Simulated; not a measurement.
## Geometry relaxation, with input and output: C13H12Co2O6 (part 2 of 2)

The same run, continued: C13H12Co2O6; RKS r2SCAN-D4/def2-SVP. The geometry: GFN2-xTB start.

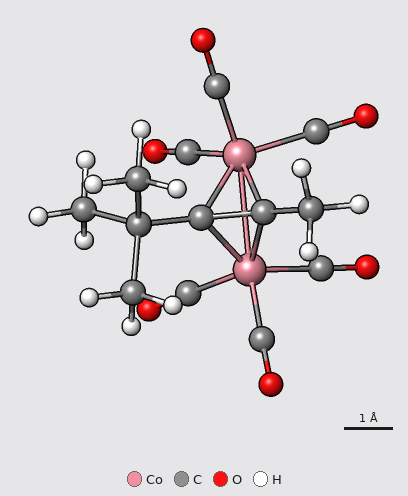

*The geometry at step 7 of the log (ball-and-stick view, seen at a tilt).*

## The program's output, continued
```
relax step  13: F+E_penalty+E_count = -101175.33380450 eV  Δ(F+E_penalty+E_count) = -1.194e-4 eV  max|allowed force component| = 9.893e-3 eV/Å  Δτ_max = 0.0048 Å  (28 SCF iters, accepted)
Total energy: -101175.33382493 eV, -3718.1249389618 hartree
Atom 0 at    -0.085820    -0.047798     1.868949 Å, force     0.005265     0.004132    -0.003094 eV/Å
Atom 1 at    -0.945876     1.448297     2.330261 Å, force    -0.002505    -0.003113     0.001587 eV/Å
Atom 2 at    -1.484329     2.421134     2.620915 Å, force    -0.000919     0.006379     0.000623 eV/Å
Atom 3 at     1.015638    -0.491442     3.217443 Å, force    -0.000768    -0.000749     0.002715 eV/Å
Atom 4 at     1.719492    -0.826706     4.060497 Å, force     0.003070    -0.000416    -0.000118 eV/Å
Atom 5 at    -1.360015    -1.229388     2.109347 Å, force    -0.004648    -0.003783     0.002087 eV/Å
Atom 6 at    -2.199835    -1.994355     2.295843 Å, force    -0.001385    -0.000163    -0.001088 eV/Å
Atom 7 at     1.396641     1.169505     0.365828 Å, force    -0.003947    -0.006421     0.000859 eV/Å
Atom 8 at     0.559808     2.729923     0.060613 Å, force    -0.001983     0.004816    -0.003097 eV/Å
Atom 9 at     0.047208     3.728795    -0.183420 Å, force    -0.001046    -0.000286     0.001398 eV/Å
Atom 10 at     2.473122     1.063212    -1.017108 Å, force     0.001755    -0.002113    -0.001849 eV/Å
Atom 11 at     3.186420     0.968353    -1.914702 Å, force     0.001545     0.001062    -0.002451 eV/Å
Atom 12 at     2.585196     1.488304     1.660056 Å, force     0.000363     0.004343    -0.002371 eV/Å
Atom 13 at     3.339013     1.699900     2.501241 Å, force     0.002865    -0.002828     0.005447 eV/Å
Atom 14 at     0.997692    -0.754912     0.401688 Å, force    -0.004400     0.005182    -0.000070 eV/Å
Atom 15 at     1.812017    -1.978692     0.214571 Å, force     0.000230    -0.002322    -0.000697 eV/Å
Atom 16 at    -0.055470    -0.071120    -0.098355 Å, force     0.001781    -0.005239     0.001217 eV/Å
Atom 17 at    -1.092691    -0.142448    -1.189121 Å, force     0.001154     0.003060    -0.009893 eV/Å
Atom 18 at    -0.435367     0.285042    -2.514352 Å, force     0.000550     0.001914    -0.002617 eV/Å
Atom 19 at    -2.282624     0.773969    -0.885101 Å, force     0.000885    -0.002397     0.005438 eV/Å
Atom 20 at    -1.571133    -1.600442    -1.317158 Å, force     0.001438    -0.001403     0.006493 eV/Å
Atom 21 at     1.180682    -2.876385     0.328635 Å, force    -0.000612    -0.000426    -0.000234 eV/Å
Atom 22 at     2.250018    -2.003587    -0.798153 Å, force     0.000541     0.000172    -0.000604 eV/Å
Atom 23 at     2.633319    -2.045716     0.943620 Å, force    -0.000183     0.000451     0.000722 eV/Å
Atom 24 at    -1.152527     0.165772    -3.342556 Å, force    -0.000133     0.000011    -0.001641 eV/Å
Atom 25 at    -0.122070     1.339525    -2.479183 Å, force     0.000022     0.001275     0.000640 eV/Å
Atom 26 at     0.451018    -0.329724    -2.738491 Å, force     0.000552    -0.000687    -0.000001 eV/Å
Atom 27 at    -2.797854     0.457146     0.035201 Å, force    -0.001356     0.000559     0.000837 eV/Å
Atom 28 at    -3.009739     0.745675    -1.712417 Å, force    -0.000011    -0.001378    -0.001167 eV/Å
Atom 29 at    -1.958711     1.817659    -0.752094 Å, force     0.001201     0.000751     0.000367 eV/Å
Atom 30 at    -0.733715    -2.272703    -1.562388 Å, force     0.001373    -0.000380    -0.000200 eV/Å
Atom 31 at    -2.319178    -1.681213    -2.122427 Å, force    -0.000088     0.002610    -0.000475 eV/Å
Atom 32 at    -2.040331    -1.955573    -0.387698 Å, force    -0.000605    -0.002610     0.001236 eV/Å
Dipole moment:    -0.091718    -0.444577    -0.468508 e Å
Checks for a lower state left out: stability, starts, cluster_reference, orbital_swaps, neighbouring_geometries, increment
```

## Trajectory as extended XYZ (Å, eV, eV/Å), 3 of the 13 frames kept, from step=1 to step=13
```
33
Properties=species:S:1:pos:R:3:forces:R:3 step=1 energy=-101175.09637
Co   -0.1032    0.0252    1.9040   -0.2710  -0.6834  -0.4134
C    -1.1812    1.4360    2.2083    0.6999  -0.8968   0.2308
O    -1.8884    2.2978    2.4580   -0.4820   0.6303   0.0336
C     1.0775   -0.2994    3.2298   -0.9984   0.3144  -0.5445
O     1.7920   -0.5677    4.0797    0.5759  -0.1910   0.5205
C    -1.2598   -1.2681    2.2839    0.7097   0.7708  -0.2757
O    -2.0022   -2.0949    2.5574   -0.4443  -0.4974   0.1319
Co    1.4146    1.1977    0.4554    0.0583  -0.4177  -0.6862
C     0.5220    2.7657    0.3766    0.8663  -0.7504   0.0661
O     0.0008    3.7784    0.2855   -0.4572   0.6341  -0.0627
C     2.3976    1.3018   -1.0223   -0.6465  -0.0853   0.8983
O     3.0516    1.3439   -1.9594    0.3910   0.0381  -0.5868
C     2.7745    1.2540    1.6326   -0.7674   0.3919  -0.7591
O     3.6744    1.3456    2.3307    0.5766  -0.0804   0.5212
C     0.9597   -0.7546    0.3900    0.3092   0.1290   0.3509
C     1.7147   -2.0164    0.1609   -0.2048   0.5818   0.2102
C    -0.0589   -0.0573   -0.1133   -0.0398   0.4278   0.3977
C    -1.0634   -0.1497   -1.2267   -0.1600   0.1396   0.0101
C    -0.3622    0.1754   -2.5532   -0.1060  -0.0387   0.4155
C    -2.2331    0.8150   -1.0233    0.3730  -0.2590   0.0359
C    -1.5905   -1.5914   -1.2760    0.1736   0.4074   0.1019
H     1.0462   -2.8696    0.2892   -0.2052  -0.3266   0.0126
H     2.1033   -2.0284   -0.8598    0.1363  -0.0605  -0.3436
H     2.5513   -2.1310    0.8472    0.3079  -0.0529   0.2600
H    -1.0589    0.0402   -3.3775   -0.2953  -0.0637  -0.3801
H    -0.0159    1.2072   -2.5612    0.1562   0.3929  -0.0288
H     0.4911   -0.4804   -2.7125    0.3906  -0.2517  -0.1081
H    -2.7679    0.5796   -0.1047   -0.2285  -0.0583   0.3590
H    -2.9294    0.7394   -1.8555   -0.3173  -0.0148  -0.3591
H    -1.8797    1.8421   -0.9654    0.1162   0.4541   0.0540
H    -0.7843   -2.2910   -1.4819    0.3291  -0.3482  -0.0902
H    -2.3345   -1.6808   -2.0644   -0.3328  -0.0778  -0.3451
H    -2.0574   -1.8642   -0.3321   -0.2131  -0.1575   0.3732
33
Properties=species:S:1:pos:R:3:forces:R:3 step=7 energy=-101175.32895
Co   -0.0983   -0.0574    1.8639   -0.0385  -0.0196   0.0382
C    -1.0586    1.3929    2.2894   -0.0088   0.0369   0.0012
O    -1.6594    2.3371    2.5517    0.0252  -0.0493  -0.0065
C     0.9997   -0.3949    3.2451   -0.0019   0.0204  -0.0432
O     1.7098   -0.6439    4.1121    0.0058  -0.0193   0.0269
C    -1.2832   -1.3288    2.1166    0.0171   0.0271   0.0084
O    -2.0544   -2.1601    2.3130   -0.0114  -0.0058  -0.0021
Co    1.3988    1.1644    0.3706    0.0409   0.0200  -0.0197
C     0.5663    2.7434    0.1614   -0.0063  -0.0192   0.0193
O     0.0438    3.7544    0.0045    0.0073   0.0069  -0.0165
C     2.4198    1.1034   -1.0583    0.0041   0.0244   0.0073
O     3.1015    1.0490   -1.9834   -0.0096  -0.0125   0.0107
C     2.6513    1.4239    1.6217    0.0153  -0.0246   0.0377
O     3.4510    1.5782    2.4329   -0.0396   0.0130  -0.0491
C     0.9971   -0.7548    0.4029   -0.0508   0.0389  -0.0108
C     1.8106   -1.9796    0.2219    0.0062  -0.0020  -0.0019
C    -0.0566   -0.0688   -0.0992    0.0507  -0.0268   0.0044
C    -1.0880   -0.1321   -1.1963    0.0123   0.0110   0.0346
C    -0.4082    0.2389   -2.5268   -0.0142  -0.0046   0.0027
C    -2.2473    0.8319   -0.9226    0.0027  -0.0127  -0.0151
C    -1.6183   -1.5744   -1.2893    0.0008   0.0039  -0.0072
H     1.1768   -2.8774    0.3183   -0.0074  -0.0059   0.0018
H     2.2676   -1.9986   -0.7823    0.0006   0.0006  -0.0114
H     2.6186   -2.0530    0.9648    0.0056   0.0002   0.0039
H    -1.1258    0.1277   -3.3552   -0.0055  -0.0028  -0.0152
H    -0.0565    1.2815   -2.5149    0.0010   0.0095   0.0066
H     0.4551   -0.4136   -2.7325    0.0065  -0.0050   0.0020
H    -2.7770    0.5577    0.0028    0.0000  -0.0052   0.0074
H    -2.9709    0.8048   -1.7525   -0.0134   0.0012  -0.0093
H    -1.8895    1.8672   -0.8170    0.0045   0.0095   0.0010
H    -0.8025   -2.2867   -1.4891    0.0096  -0.0053  -0.0045
H    -2.3472   -1.6526   -2.1117   -0.0095  -0.0029  -0.0089
H    -2.1261   -1.8797   -0.3627    0.0005   0.0000   0.0073
33
Properties=species:S:1:pos:R:3:forces:R:3 step=13 energy=-101175.33381
Co   -0.0858   -0.0478    1.8689    0.0053   0.0041  -0.0031
C    -0.9459    1.4483    2.3303   -0.0025  -0.0031   0.0016
O    -1.4843    2.4211    2.6209   -0.0009   0.0064   0.0006
C     1.0156   -0.4914    3.2174   -0.0008  -0.0007   0.0027
O     1.7195   -0.8267    4.0605    0.0031  -0.0004  -0.0001
C    -1.3600   -1.2294    2.1093   -0.0046  -0.0038   0.0021
O    -2.1998   -1.9944    2.2958   -0.0014  -0.0002  -0.0011
Co    1.3966    1.1695    0.3658   -0.0039  -0.0064   0.0009
C     0.5598    2.7299    0.0606   -0.0020   0.0048  -0.0031
O     0.0472    3.7288   -0.1834   -0.0010  -0.0003   0.0014
C     2.4731    1.0632   -1.0171    0.0018  -0.0021  -0.0018
O     3.1864    0.9684   -1.9147    0.0015   0.0011  -0.0025
C     2.5852    1.4883    1.6601    0.0004   0.0043  -0.0024
O     3.3390    1.6999    2.5012    0.0029  -0.0028   0.0054
C     0.9977   -0.7549    0.4017   -0.0044   0.0052  -0.0001
C     1.8120   -1.9787    0.2146    0.0002  -0.0023  -0.0007
C    -0.0555   -0.0711   -0.0984    0.0018  -0.0052   0.0012
C    -1.0927   -0.1424   -1.1891    0.0012   0.0031  -0.0099
C    -0.4354    0.2850   -2.5144    0.0006   0.0019  -0.0026
C    -2.2826    0.7740   -0.8851    0.0009  -0.0024   0.0054
C    -1.5711   -1.6004   -1.3172    0.0014  -0.0014   0.0065
H     1.1807   -2.8764    0.3286   -0.0006  -0.0004  -0.0002
H     2.2500   -2.0036   -0.7982    0.0005   0.0002  -0.0006
H     2.6333   -2.0457    0.9436   -0.0002   0.0005   0.0007
H    -1.1525    0.1658   -3.3426   -0.0001   0.0000  -0.0016
H    -0.1221    1.3395   -2.4792    0.0000   0.0013   0.0006
H     0.4510   -0.3297   -2.7385    0.0006  -0.0007   0.0000
H    -2.7979    0.4571    0.0352   -0.0014   0.0006   0.0008
H    -3.0097    0.7457   -1.7124    0.0000  -0.0014  -0.0012
H    -1.9587    1.8177   -0.7521    0.0012   0.0008   0.0004
H    -0.7337   -2.2727   -1.5624    0.0014  -0.0004  -0.0002
H    -2.3192   -1.6812   -2.1224   -0.0001   0.0026  -0.0005
H    -2.0403   -1.9556   -0.3877   -0.0006  -0.0026   0.0012
```

## Key numbers

| quantity | value |
| --- | --- |
| outcome | converged |
| total energy | −101175.3338 eV |
| mean-field energy | −101174.8918 eV |
| dispersion energy | −0.4420 eV |
| HOMO | −5.81 eV |
| LUMO | −3.28 eV |
| largest force (length of the vector) at the end | 0.010 eV/Å |
| dipole moment | 3.13 D |
| hardware | 2 CPU threads and a GPU, shared host |
| wall time | 81 s (CPU time 90 s) |
| peak memory | 1.1 GiB |

Hardware used: one NVIDIA H100 GPU, with 2 threads of AMD EPYC 7R13. The machine and GPU were shared, and the program was a development build.
